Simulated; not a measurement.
**C₂H₈AlF: geometry relaxation**

- system: C₂H₈AlF
- method: RKS PBE0/6-31G*

It belongs to a series of runs on one base structure; here: end point A relaxed. Figures and captions count atoms from 1; the log counts them from 0 in places.

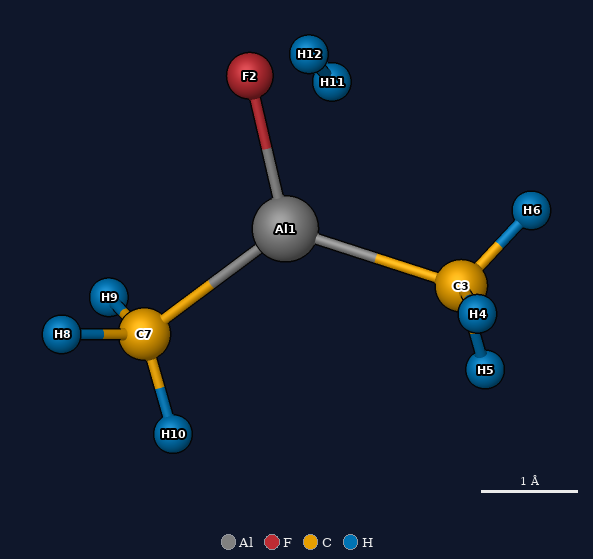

Fig. 1: The input geometry (ball-and-stick view, seen at a tilt; atoms are numbered from 1 in the order of the input). Sticks mark near contacts. Bond lengths as drawn: Al–C 1.95 Å, Al–F 1.68 Å, C–H 1.10 Å and H–H 0.71 Å.

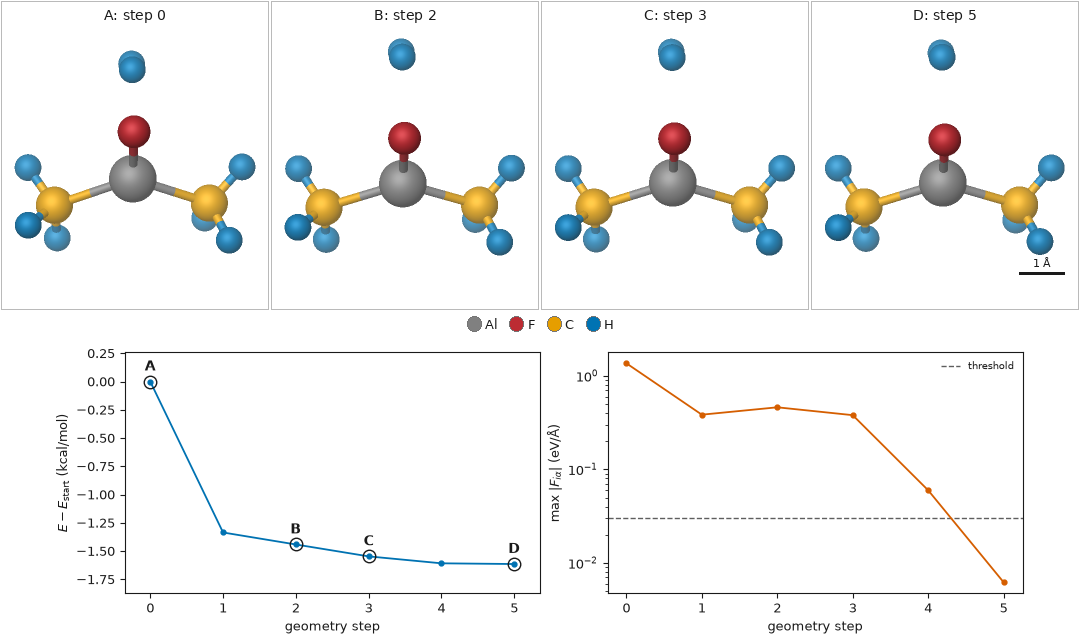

Fig. 2: Frames of the relaxation (ball-and-stick view, seen at a tilt) above the curves, on which the letters mark them (the first geometry is step 0 here and step 1 in the log).

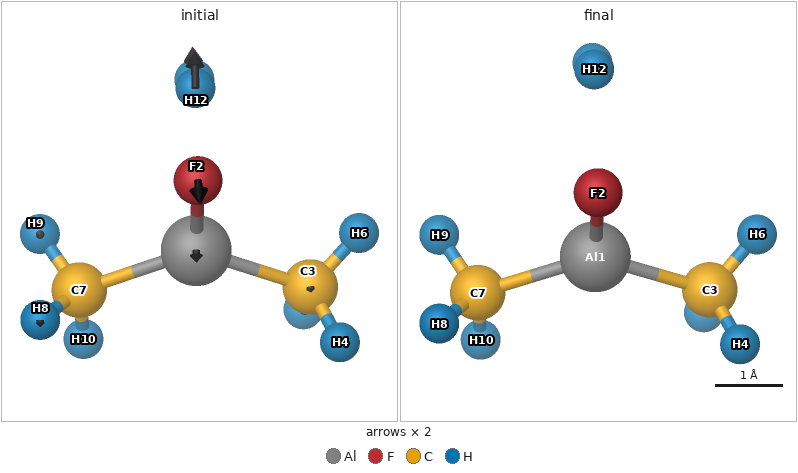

Fig. 3: Before (left) and after (right) the relaxation, at one scale (ball-and-stick view, seen at a tilt). The black arrows give the displacements, magnified 2 times. The largest move after the best rigid fit is that of H12, 0.29 Å. Largest moves by element: H 0.29 Å, F 0.20 Å, Al 0.10 Å, C 0.04 Å. Among the contacts that change: H11–H12 0.709 → 0.745 Å, Al1–F2 1.682 → 1.669 Å. Over 5 geometry steps the energy falls by 1.61 kcal/mol. Largest force component: 1.4 eV/Å at the start, 0.0062 eV/Å at the end. (Atoms are counted from 1 in the order of the input.)

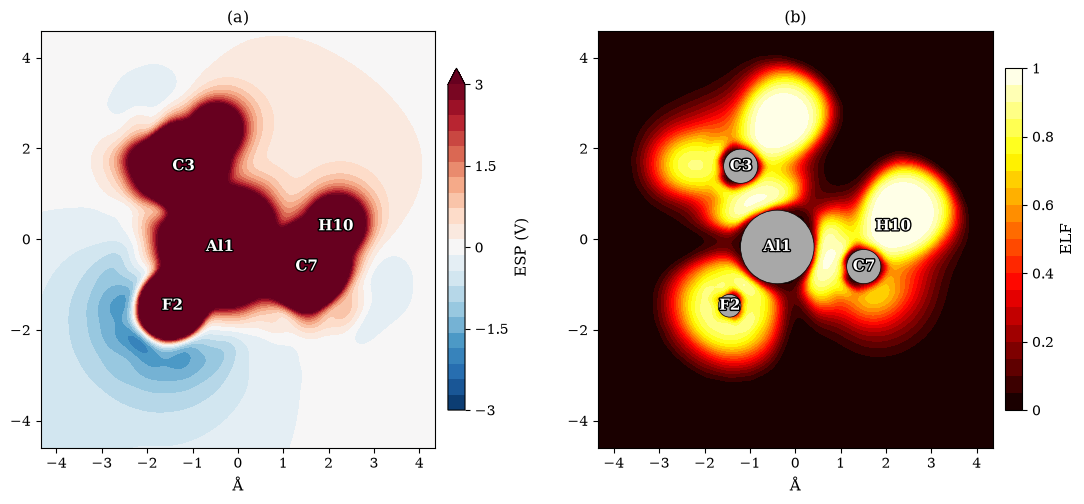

Fig. 4: (a) electrostatic potential; (b) electron localisation function on the plane of atoms F2, Al1 and C7. Grey discs, where drawn, cover atomic cores. Atoms in the plane: Al, F, C and H. Al–F (1.67 Å): the ELF peaks at about 0.90 in the valence shell of F, 0.5 Å from its nucleus, and is about 0.20 at the midpoint. C–Al (1.95 Å): the ELF peaks at about 0.95 between the atoms (a shared but strongly polarised pair).

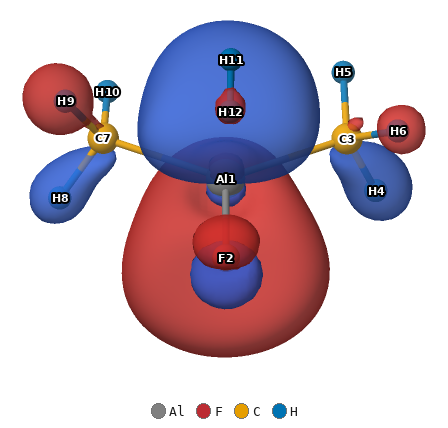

Fig. 5: The LUMO at ±0.1 Å⁻³ᐟ² (red and blue are the two phases), seen from the side. It lies mainly on Al1 (65 %). Its energy is −0.01 eV.

The input and output of the run follow.

### Input
```yaml
crystal:
  periodic: [false, false, false]
  atoms:
    - { symbol: Al, position_ang: [0.007452, -0.158073, -0.086916] }
    - { symbol: F, position_ang: [-0.005518, -0.346903, 1.583994] }
    - { symbol: C, position_ang: [1.748421, -0.084684, -0.969534] }
    - { symbol: H, position_ang: [2.156627, -1.086039, -1.160579] }
    - { symbol: H, position_ang: [1.684164, 0.42017, -1.941863] }
    - { symbol: H, position_ang: [2.494751, 0.444557, -0.365767] }
    - { symbol: C, position_ang: [-1.735599, -0.077864, -0.964008] }
    - { symbol: H, position_ang: [-2.366385, -0.943678, -0.725793] }
    - { symbol: H, position_ang: [-2.299339, 0.805268, -0.636711] }
    - { symbol: H, position_ang: [-1.649688, -0.02413, -2.055944] }
    - { symbol: H, position_ang: [0.063893, 2.360238, 1.047501] }
    - { symbol: H, position_ang: [0.047021, 1.774038, 1.445321] }
basis:
  gaussian: { orbitals: "6-31G*" }
hamiltonian:
  xc: pbe0
relax:
  f_tol: 0.03
  max_steps: 50
output:
  orbitals: {}
```

Run as:
```bash
dft run input.yaml --threads 1 --pin off --max-ram 2048MiB --backend cpu --events-out ev --progress --plain --runs-dir out
```

### Log
```
The last accepted step is kept in [file] (removed where the run ends without a failure and the disk answers)
Engine: dft, aarch64-unknown-linux-gnu
Functional definition: PBE0
  parameter a = 0.25
  parameter kappa = 0.804
  parameter beta = 0.06672455060314922
  exchange = (1 - a)*pbe_x(kappa = kappa, mu = beta*pi^2/3) + a*exact_x
  correlation = pbe_c(beta = beta)
911 factors; integrals over basis functions are off by at most 4.3e-4 eV
mean field evaluation 1: about -11502.4743 eV, gradient 6.3e1 eV
mean field evaluation 2: about -11499.6737 eV, gradient 7.3e1 eV
mean field evaluation 4: about -11510.8650 eV, gradient 2.0e0 eV
mean field evaluation 8: about -11510.8795 eV, gradient 1.9e-2 eV
mean field -11510.87948254 eV, -423.0170186289 hartree, gradient 4.4e-5 eV, S^2 0.000000; 0 other end points of the search recorded, 0 dependent functions left out
the calculation of the forces begins
reference -11510.87951455 eV, -423.0170198053 hartree; 21, 21 occupied and 59, 59 virtual orbitals, 911 factors
relax step   1: F+E_penalty+E_count = -11510.87948254 eV  Δ(F+E_penalty+E_count) = +0.000e0 eV  max|allowed force component| = 1.362e0 eV/Å  Δτ_max = 0.0000 Å  (23 SCF iters, accepted)
these checks for a lower state are left out or cut short: starts, cluster_reference, orbital_swaps, neighbouring_geometries, increment
911 factors; integrals over basis functions are off by at most 4.3e-4 eV
mean field evaluation 16: about -11510.9313 eV, gradient 1.2e-1 eV
mean field -11510.93738476 eV, -423.0191464964 hartree, gradient 8.8e-6 eV, S^2 0.000000; 0 other end points of the search recorded, 0 dependent functions left out
the calculation of the forces begins
reference -11510.93741720 eV, -423.0191476883 hartree; 21, 21 occupied and 59, 59 virtual orbitals, 911 factors
relax step   2: F+E_penalty+E_count = -11510.93738476 eV  Δ(F+E_penalty+E_count) = -5.790e-2 eV  max|allowed force component| = 3.844e-1 eV/Å  Δτ_max = 0.1941 Å  (26 SCF iters, accepted)
these checks for a lower state are left out or cut short: starts, cluster_reference, orbital_swaps, neighbouring_geometries, increment
911 factors; integrals over basis functions are off by at most 4.3e-4 eV
mean field -11510.94199625 eV, -423.0193159653 hartree, gradient 4.8e-5 eV, S^2 0.000000; 0 other end points of the search recorded, 0 dependent functions left out
the calculation of the forces begins
reference -11510.94202858 eV, -423.0193171535 hartree; 21, 21 occupied and 59, 59 virtual orbitals, 911 factors
relax step   3: F+E_penalty+E_count = -11510.94199625 eV  Δ(F+E_penalty+E_count) = -4.611e-3 eV  max|allowed force component| = 4.610e-1 eV/Å  Δτ_max = 0.1814 Å  (24 SCF iters, accepted)
these checks for a lower state are left out or cut short: starts, cluster_reference, orbital_swaps, neighbouring_geometries, increment
911 factors; integrals over basis functions are off by at most 4.3e-4 eV
mean field -11510.94655583 eV, -423.0194835269 hartree, gradient 4.4e-5 eV, S^2 0.000000; 0 other end points of the search recorded, 0 dependent functions left out
the calculation of the forces begins
reference -11510.94658824 eV, -423.0194847181 hartree; 21, 21 occupied and 59, 59 virtual orbitals, 911 factors
relax step   4: F+E_penalty+E_count = -11510.94655583 eV  Δ(F+E_penalty+E_count) = -4.560e-3 eV  max|allowed force component| = 3.799e-1 eV/Å  Δτ_max = 0.0219 Å  (25 SCF iters, accepted)
these checks for a lower state are left out or cut short: starts, cluster_reference, orbital_swaps, neighbouring_geometries, increment
911 factors; integrals over basis functions are off by at most 4.3e-4 eV
mean field evaluation 32: about -11510.9413 eV, gradient 7.7e-1 eV
mean field -11510.94921808 eV, -423.0195813629 hartree, gradient 4.4e-5 eV, S^2 0.000000; 0 other end points of the search recorded, 0 dependent functions left out
the calculation of the forces begins
reference -11510.94925044 eV, -423.0195825519 hartree; 21, 21 occupied and 59, 59 virtual orbitals, 911 factors
relax step   5: F+E_penalty+E_count = -11510.94921808 eV  Δ(F+E_penalty+E_count) = -2.662e-3 eV  max|allowed force component| = 5.977e-2 eV/Å  Δτ_max = 0.0266 Å  (25 SCF iters, accepted)
these checks for a lower state are left out or cut short: starts, cluster_reference, orbital_swaps, neighbouring_geometries, increment
911 factors; integrals over basis functions are off by at most 4.3e-4 eV
mean field -11510.94948833 eV, -423.0195912944 hartree, gradient 1.2e-5 eV, S^2 0.000000; 0 other end points of the search recorded, 0 dependent functions left out
the calculation of the forces begins
reference -11510.94952069 eV, -423.0195924837 hartree; 21, 21 occupied and 59, 59 virtual orbitals, 911 factors
relax step   6: F+E_penalty+E_count = -11510.94948833 eV  Δ(F+E_penalty+E_count) = -2.703e-4 eV  max|allowed force component| = 6.212e-3 eV/Å  Δτ_max = 0.0114 Å  (21 SCF iters, accepted)
911 factors; integrals over basis functions are off by at most 4.3e-4 eV
mean field -11510.94948833 eV, -423.0195912944 hartree, gradient 1.2e-5 eV, S^2 0.000000; 1 other end points of the search recorded, 0 dependent functions left out
the calculation of the forces begins
reference -11510.94952069 eV, -423.0195924837 hartree; 21, 21 occupied and 59, 59 virtual orbitals, 911 factors
Total energy: -11510.94952069 eV, -423.0195924837 hartree
Atom 0 at     0.005752    -0.243350    -0.131217 Å, force     0.000748     0.000288    -0.004236 eV/Å
Atom 1 at     0.004113    -0.532022     1.512816 Å, force     0.000139    -0.000718     0.001020 eV/Å
Atom 2 at     1.754547    -0.121470    -0.994193 Å, force    -0.000501     0.003055    -0.006106 eV/Å
Atom 3 at     2.172636    -1.122245    -1.167191 Å, force    -0.003313     0.002821     0.004007 eV/Å
Atom 4 at     1.705526     0.380040    -1.967657 Å, force     0.000055    -0.003163     0.002207 eV/Å
Atom 5 at     2.477363     0.417379    -0.370290 Å, force    -0.006212    -0.003438     0.000383 eV/Å
Atom 6 at    -1.745469    -0.108336    -0.987443 Å, force    -0.000442     0.001444    -0.003728 eV/Å
Atom 7 at    -2.366919    -0.983902    -0.761600 Å, force     0.004744     0.002489     0.000275 eV/Å
Atom 8 at    -2.295310     0.766719    -0.617321 Å, force     0.004474    -0.003870     0.001588 eV/Å
Atom 9 at    -1.676577    -0.018285    -2.077380 Å, force     0.000444    -0.000763     0.003198 eV/Å
Atom 10 at     0.059151     2.620878     1.140239 Å, force    -0.000083     0.000753     0.002461 eV/Å
Atom 11 at     0.050987     2.027495     1.590937 Å, force    -0.000054     0.001101    -0.001068 eV/Å
Dipole moment:    -0.000262     0.077177    -0.358708 e Å
```

### Trajectory as extended XYZ (Å, eV, eV/Å), 6 frames, from step=1 to step=6
```
12
Properties=species:S:1:pos:R:3:forces:R:3 step=1 energy=-11510.87948
Al    0.0075   -0.1581   -0.0869   -0.0202  -0.0743   0.1938
F    -0.0055   -0.3469    1.5840    0.0149  -0.1827  -0.2154
C     1.7484   -0.0847   -0.9695    0.0466   0.0283  -0.0412
H     2.1566   -1.0860   -1.1606   -0.0486  -0.0176   0.0233
H     1.6842    0.4202   -1.9419    0.0009  -0.0076   0.0208
H     2.4948    0.4446   -0.3658   -0.0155   0.0098   0.0185
C    -1.7356   -0.0779   -0.9640   -0.0665   0.0058  -0.0502
H    -2.3664   -0.9437   -0.7258    0.0562  -0.0189   0.0245
H    -2.2993    0.8053   -0.6367    0.0203   0.0214   0.0083
H    -1.6497   -0.0241   -2.0559    0.0068   0.0017   0.0169
H     0.0639    2.3602    1.0475    0.0381   1.3618  -0.8849
H     0.0470    1.7740    1.4453   -0.0329  -1.1277   0.8857
12
Properties=species:S:1:pos:R:3:forces:R:3 step=2 energy=-11510.93738
Al    0.0057   -0.1938   -0.0948   -0.0053  -0.2866   0.3153
F    -0.0024   -0.5276    1.5564    0.0092   0.1276  -0.3844
C     1.7481   -0.1001   -0.9712    0.0364   0.1056  -0.0175
H     2.1396   -1.1035   -1.1863   -0.0329  -0.0019   0.0242
H     1.6943    0.4344   -1.9283    0.0131  -0.0188   0.0315
H     2.4947    0.4029   -0.3445   -0.0076  -0.0165  -0.0163
C    -1.7378   -0.0934   -0.9682   -0.0499   0.0831  -0.0131
H    -2.3521   -0.9761   -0.7494    0.0352   0.0054   0.0139
H    -2.3052    0.7758   -0.6086   -0.0014  -0.0228  -0.0179
H    -1.6560   -0.0051   -2.0584    0.0029   0.0008   0.0336
H     0.0647    2.5532    1.0684   -0.0002   0.0054  -0.0441
H     0.0521    1.9163    1.4544    0.0004   0.0187   0.0748
12
Properties=species:S:1:pos:R:3:forces:R:3 step=3 energy=-11510.94200
Al    0.0048   -0.2621   -0.1381   -0.0011   0.1206   0.4610
F     0.0006   -0.4971    1.5307    0.0016   0.0085  -0.4347
C     1.7532   -0.1218   -0.9971    0.0200  -0.0311  -0.0296
H     2.1673   -1.1213   -1.1877    0.0243   0.0197  -0.0084
H     1.6988    0.3949   -1.9635   -0.0023  -0.0268   0.0281
H     2.4801    0.4082   -0.3689   -0.0457  -0.0294  -0.0053
C    -1.7449   -0.1152   -0.9936   -0.0234  -0.0422  -0.0215
H    -2.3738   -0.9822   -0.7541   -0.0095   0.0186  -0.0189
H    -2.2878    0.7716   -0.6385    0.0466  -0.0360   0.0059
H    -1.6724   -0.0430   -2.0853   -0.0102  -0.0094   0.0232
H     0.0656    2.6314    1.1625   -0.0048  -0.2498   0.1924
H     0.0543    2.0197    1.6034    0.0045   0.2573  -0.1922
12
Properties=species:S:1:pos:R:3:forces:R:3 step=4 energy=-11510.94656
Al    0.0050   -0.2414   -0.1311   -0.0025  -0.0505   0.3787
F     0.0005   -0.5135    1.5301    0.0032   0.0587  -0.3799
C     1.7525   -0.1211   -0.9946    0.0138   0.0151  -0.0190
H     2.1597   -1.1221   -1.1911   -0.0024   0.0052   0.0052
H     1.7015    0.4004   -1.9582    0.0043  -0.0134   0.0173
H     2.4838    0.3993   -0.3646   -0.0158  -0.0116  -0.0050
C    -1.7439   -0.1143   -0.9907   -0.0186   0.0037  -0.0122
H    -2.3672   -0.9871   -0.7582    0.0084   0.0079  -0.0014
H    -2.2940    0.7654   -0.6309    0.0131  -0.0153  -0.0026
H    -1.6710   -0.0350   -2.0816   -0.0032  -0.0017   0.0154
H     0.0653    2.6310    1.1547   -0.0012  -0.0431   0.0310
H     0.0535    2.0215    1.5859    0.0009   0.0452  -0.0274
12
Properties=species:S:1:pos:R:3:forces:R:3 step=5 energy=-11510.94922
Al    0.0056   -0.2419   -0.1283    0.0010  -0.0022  -0.0036
F     0.0029   -0.5287    1.5169    0.0014   0.0016  -0.0263
C     1.7544   -0.1199   -0.9952   -0.0598  -0.0103   0.0320
H     2.1660   -1.1214   -1.1764    0.0069  -0.0065  -0.0059
H     1.7014    0.3896   -1.9637    0.0137   0.0040  -0.0097
H     2.4791    0.4100   -0.3670    0.0148   0.0116  -0.0005
C    -1.7454   -0.1094   -0.9890    0.0597  -0.0115   0.0254
H    -2.3659   -0.9837   -0.7585   -0.0130  -0.0058  -0.0012
H    -2.2928    0.7681   -0.6229   -0.0150   0.0103  -0.0031
H    -1.6718   -0.0261   -2.0788   -0.0095   0.0055  -0.0058
H     0.0612    2.6145    1.1342   -0.0002   0.0059   0.0035
H     0.0512    2.0317    1.5984    0.0000  -0.0025  -0.0048
12
Properties=species:S:1:pos:R:3:forces:R:3 step=6 energy=-11510.94949
Al    0.0058   -0.2434   -0.1312    0.0007   0.0003  -0.0042
F     0.0041   -0.5320    1.5128    0.0001  -0.0007   0.0010
C     1.7545   -0.1215   -0.9942   -0.0005   0.0031  -0.0061
H     2.1726   -1.1222   -1.1672   -0.0033   0.0028   0.0040
H     1.7055    0.3800   -1.9677    0.0001  -0.0032   0.0022
H     2.4774    0.4174   -0.3703   -0.0062  -0.0034   0.0004
C    -1.7455   -0.1083   -0.9874   -0.0004   0.0014  -0.0037
H    -2.3669   -0.9839   -0.7616    0.0047   0.0025   0.0003
H    -2.2953    0.7667   -0.6173    0.0045  -0.0039   0.0016
H    -1.6766   -0.0183   -2.0774    0.0004  -0.0008   0.0032
H     0.0592    2.6209    1.1402   -0.0001   0.0008   0.0025
H     0.0510    2.0275    1.5909   -0.0001   0.0011  -0.0011
```

### Summary

| quantity | value |
| --- | --- |
| outcome | converged |
| total energy | −11510.9495 eV |
| mean-field energy | −11510.9495 eV |
| largest force (length of the vector) at the end | 0.007 eV/Å |
| hardware | 1 thread of Arm Neoverse V1, 24 GiB of memory available, shared host |
| wall time | 25 s |
| peak memory | 0.16 GiB |
